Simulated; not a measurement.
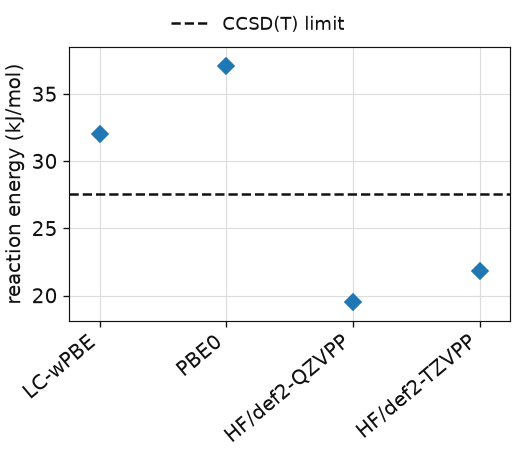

Electronic reaction energy of CH₇NSeSi (NC[Se][SiH3]) + CH₈BNSi (BN[SiH2]C) → CH₁₀BNSi₂ (BN([SiH3])[SiH2]C) + CH₅NSe (NC[SeH]) (SMILES in brackets) at several levels (functionals in def2-TZVPP unless a basis is named), isolated molecules at PBE0-D4 triple-zeta geometries, minima by their frequencies, no zero-point or thermal terms. The line is frozen-core CCSD(T) at the basis limit (MP2 extrapolated from triple and quadruple zeta, plus CCSD(T) less MP2 in a smaller set).

What do zero-point energy and temperature add?

Answer. Zero-point change −9.6 kJ/mol; at 298.15 K and 1 bar the CCSD(T) limit plus thermal terms gives an enthalpy of reaction of 18.8 and a free energy of 17.2 kJ/mol (harmonic PBE0-D4 modes, ideal gas).

Give the values.

Answer.
```tsv
level	kJ/mol	less CCSD(T) limit
LC-wPBE	32.0	4.4
PBE0	37.1	9.5
HF/def2-QZVPP	19.5	−8.0
HF/def2-TZVPP	21.9	−5.7
CCSD(T) limit	27.6	0.0
```

Caveats: no scalar relativity up to krypton; outer-core shells are correlated without core-valence functions, which makes the correlated values less sure; one conformer of each flexible molecule.
